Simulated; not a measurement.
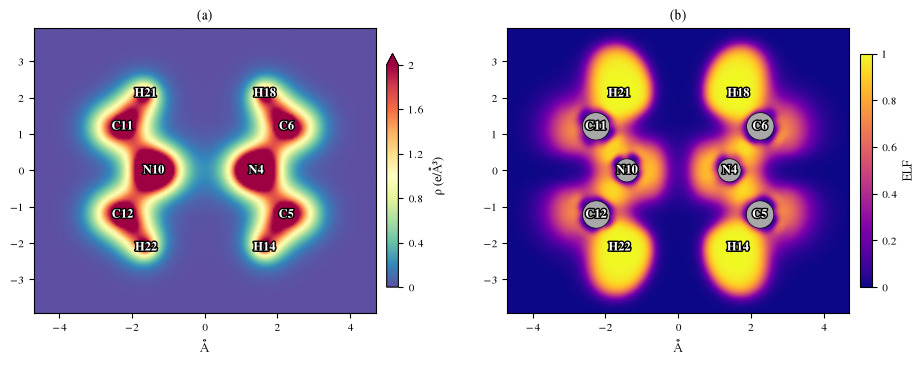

Figure. C$_{4}$H$_{12}$Cl$_{4}$Ga$_{2}$N$_{2}$. (a) electron density; (b) electron localisation function on the plane of atoms C5, N4 and C6. Grey discs cover the atomic cores in the ELF map.

Geometry: r2SCAN-D4/def2-SVP.

Computed with RKS PBE0-D4/def2-TZVP.

Input file:

```
crystal:
  periodic: [false, false, false]
  atoms:
    - {symbol: Ga, position_ang: [0.269246, -0.046765, -1.394420]}
    - {symbol: Cl, position_ang: [-0.968768, -1.216928, -2.724791]}
    - {symbol: Cl, position_ang: [1.928164, 1.050093, -2.241150]}
    - {symbol: N, position_ang: [-0.841021, 1.116583, -0.199952]}
    - {symbol: C, position_ang: [-0.393630, 2.525254, -0.157378]}
    - {symbol: C, position_ang: [-2.291075, 1.048136, -0.480892]}
    - {symbol: Ga, position_ang: [-0.275275, 0.042041, 1.393396]}
    - {symbol: Cl, position_ang: [0.956558, 1.208634, 2.732693]}
    - {symbol: Cl, position_ang: [-1.937089, -1.058350, 2.229666]}
    - {symbol: N, position_ang: [0.840036, -1.117353, 0.199786]}
    - {symbol: C, position_ang: [0.400438, -2.528503, 0.158786]}
    - {symbol: C, position_ang: [2.289755, -1.040594, 0.480413]}
    - {symbol: H, position_ang: [-0.931872, 3.072734, 0.634278]}
    - {symbol: H, position_ang: [0.682889, 2.581836, 0.051592]}
    - {symbol: H, position_ang: [-0.587384, 3.016573, -1.125476]}
    - {symbol: H, position_ang: [-2.857520, 1.572466, 0.306753]}
    - {symbol: H, position_ang: [-2.513884, 1.518516, -1.453147]}
    - {symbol: H, position_ang: [-2.628324, 0.003710, -0.514735]}
    - {symbol: H, position_ang: [0.940724, -3.073598, -0.633127]}
    - {symbol: H, position_ang: [0.598378, -3.018002, 1.126974]}
    - {symbol: H, position_ang: [-0.676026, -2.591077, -0.048616]}
    - {symbol: H, position_ang: [2.621621, 0.005659, 0.511788]}
    - {symbol: H, position_ang: [2.515228, -1.507438, 1.453742]}
    - {symbol: H, position_ang: [2.858852, -1.563615, -0.306182]}
basis:
  gaussian: {orbitals: def2-TZVP, fitting: {mean_field: def2-universal-jkfit}, initial_orbitals: start.molden}
hamiltonian: {xc: pbe0, dispersion: d4}
scf: {omitted_lower_state_checks: [starts]}
output: {orbitals: {seedname: orbitals}}
```

Command:

```sh
dft run in.yaml --threads 2 --pin off --events-out ev --progress --plain --max-ram 32768MiB --backend cuda --devices 0, --max-vram 18GiB
```

### What do the fields say about this system?

Atoms in the plane: N, C and H. C–N (1.48 Å): the density is about 1.8 e/Å³ at the midpoint; the ELF peaks at about 0.90 between the atoms; a shared electron pair. C–H (1.10 Å): ρ at the midpoint is about 2 e/Å³; the ELF climbs to about 1 towards the hydrogen, as it does in any bond to H; a covalent bond by its length.

Timing: the PBE0-D4/def2-TZVP single point behind this (24 atoms in its input) took 13 s of wall time on one NVIDIA H100 GPU, with 2 threads of AMD EPYC 7R13. The host and GPU were shared with other jobs. The program was a development build.
